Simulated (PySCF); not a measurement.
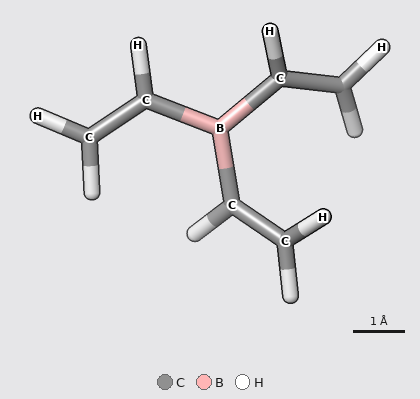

Fig. 1: The structure as given in the input (stick view, seen on its broad side). Bond lengths as drawn: B–C 1.56 Å, C–C 1.34 Å and C–H 1.09 to 1.10 Å.

C₆H₉B: NMR shielding calculation

C₆H₉B, SMILES C=CB(C=C)C=C, computed with GIAO PBE0/pcSseg-1 NMR shielding, non-relativistic, IEF-PCM chloroform (PySCF 2.14.0).

The geometry comes from this level: PBE0-D3(BJ)/def2-SVP. Figures and captions count atoms from 1; the log counts them from 0 in places.

## Input file
```
{"job": {"xc": "PBE0", "basis": "pcSseg-1", "solvent": "chloroform", "kind": "nmr", "pop": true}, "charge": 0, "multiplicity": 1}
C      2.737160     0.404518     0.135394
C      1.740414    -0.432910     0.465559
B      0.236697    -0.198776     0.110794
C     -0.806680    -1.249368     0.601371
C     -1.964906    -1.516432    -0.026433
C     -0.198066     1.054481    -0.711719
C     -1.373466     1.684477    -0.548191
H      3.782078     0.216237     0.407014
H      2.548074     1.326825    -0.423663
H      2.016210    -1.332204     1.032362
H     -0.550172    -1.885485     1.460836
H     -2.268615    -0.957835    -0.918497
H     -2.640896    -2.314603     0.301492
H      0.510515     1.513480    -1.414568
H     -2.122672     1.316953     0.161120
H     -1.627009     2.603704    -1.088964
```

The first line tells a small driver script what to run in PySCF; the rest is the geometry in Å.

Machine: 1 CPU thread, shared host.

Launched with:
```bash
OMP_NUM_THREADS=1 python <driver script> task.json out
```

## Log
```
coarse grid: 13184 points
cycle   1  E = -258.3890772471  dE =  5.475e-01  |g| = 4.201e-01  |ddm| = 3.444e+00
cycle   2  E = -258.3805609496  dE =  8.516e-03  |g| = 4.622e-01  |ddm| = 7.835e-01
cycle   3  E = -258.4387773095  dE = -5.822e-02  |g| = 1.009e-01  |ddm| = 4.651e-01
cycle   4  E = -258.4413200764  dE = -2.543e-03  |g| = 2.410e-02  |ddm| = 8.235e-02
cycle   5  E = -258.4414708194  dE = -1.507e-04  |g| = 3.976e-03  |ddm| = 2.124e-02
cycle   6  E = -258.4414753992  dE = -4.580e-06  |g| = 8.037e-04  |ddm| = 4.180e-03
final grid: 126808 points
cycle   7  E = -258.4823895300  dE = -3.721e-05  |g| = 8.136e-03  |ddm| = 2.816e-02
cycle   8  E = -258.4823900432  dE = -5.133e-07  |g| = 8.127e-03  |ddm| = 1.269e-02
cycle   9  E = -258.4824072928  dE = -1.725e-05  |g| = 7.558e-04  |ddm| = 6.317e-03
cycle  10  E = -258.4824074281  dE = -1.353e-07  |g| = 2.824e-04  |ddm| = 8.026e-04
cycle  11  E = -258.4824074482  dE = -2.005e-08  |g| = 5.917e-05  |ddm| = 2.156e-04
cycle  12  E = -258.4824074489  dE = -7.323e-10  |g| = 2.364e-05  |ddm| = 5.456e-05
```

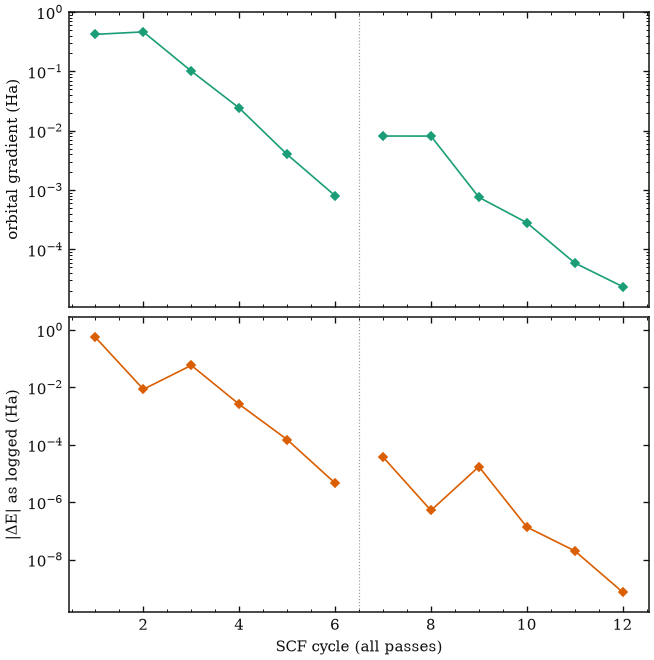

Fig. 2: Convergence of the self-consistent field: orbital gradient and size of the energy change against the SCF cycle. The dotted line marks the change from a coarse to the final integration grid. The first 6 cycles use a coarse grid, the final grid takes over at cycle 7, and the field converges after 12 cycles in all.

```
converged SCF energy = -258.4824074489

GIAO shielding tensors (ppm)
atom      isotropic    diamagn.    paramagn.     s11        s22        s33       span
  0 C       30.947     254.947    -224.000    -95.815     26.345    162.311    258.125
  1 C       32.933     258.804    -225.871    -91.559     19.976    170.383    261.942
  2 B       46.681     190.243    -143.562      8.165     17.021    114.856    106.691
  3 C       30.967     259.420    -228.453    -95.329     21.581    166.649    261.978
  4 C       31.214     255.841    -224.627    -87.173     21.210    159.606    246.779
  5 C       36.512     260.331    -223.819    -91.891     23.370    178.057    269.948
  6 C       33.457     256.028    -222.571    -83.799     24.517    159.654    243.453
  7 H       24.394      27.760      -3.366     21.655     24.057     27.470      5.815
  8 H       24.253      31.929      -7.676     21.447     23.448     27.864      6.417
  9 H       24.263      31.440      -7.177     20.840     24.049     27.898      7.058
 10 H       24.162      31.734      -7.572     20.739     24.173     27.576      6.837
 11 H       24.706      32.492      -7.785     20.837     24.526     28.755      7.918
 12 H       24.535      28.481      -3.946     22.113     24.301     27.191      5.078
 13 H       23.911      33.033      -9.121     20.274     23.340     28.120      7.846
 14 H       24.865      32.615      -7.750     20.985     24.855     28.755      7.770
 15 H       24.609      29.216      -4.607     22.047     24.423     27.357      5.309
```

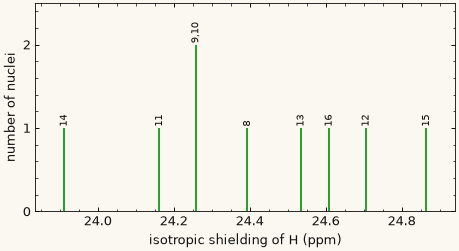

Fig. 3: Isotropic shieldings of the hydrogen nuclei in this fixed geometry, labelled by atom number; shielding grows to the right, so chemical shift grows to the left. The least shielded is H14 (23.9 ppm), the most shielded H15 (24.9 ppm).

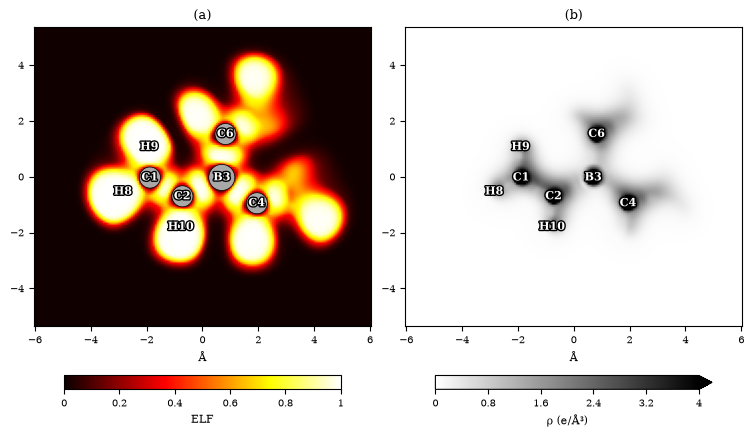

Fig. 4: (a) ELF; (b) total electron density on the plane of atoms C4, B3 and C6. Grey discs, where drawn, cover atomic cores. C–B (1.56 Å): ρ at the midpoint is about 1.4 e/Å³; the ELF peaks at about 1 between the atoms (localised, shared-pair bonding).

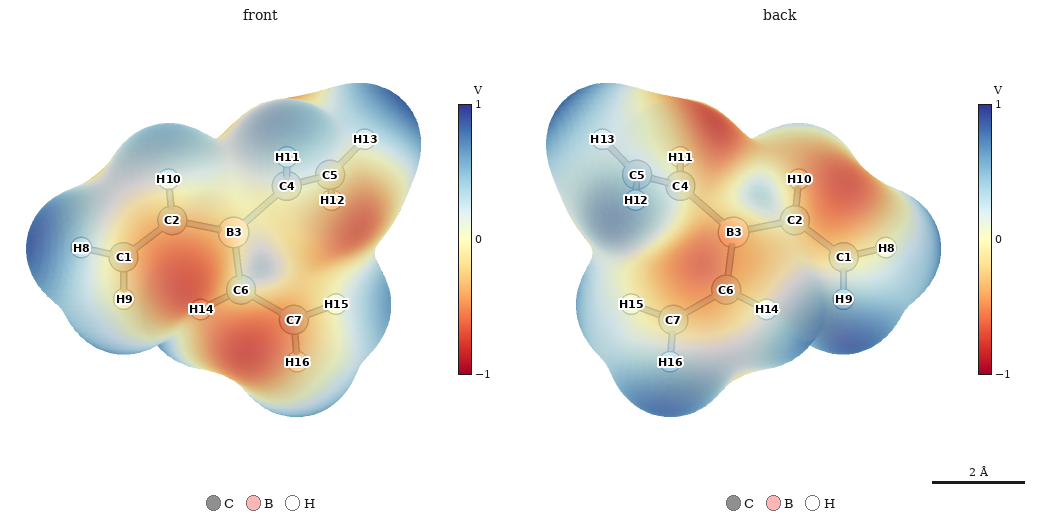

Fig. 5: The molecular electrostatic potential painted on the density surface at 0.002 e/bohr³, seen at a tilt and from behind; red is negative and blue positive. A positive charge is drawn to the negative regions and a negative charge to the positive ones.

## Summary

```csv
quantity,value
outcome,converged
total energy,−258.482407 hartree
HOMO,−7.65 eV
LUMO,−2.08 eV
dipole moment,0.31 D
"isotropic shielding, C",30.9 to 36.5 ppm
"isotropic shielding, B",46.7 ppm
"isotropic shielding, H",23.9 to 24.9 ppm
wall time,28 s
peak memory,0.94 GiB
```

Hardware used: one thread of Arm Neoverse V1. The machine was shared with other jobs.
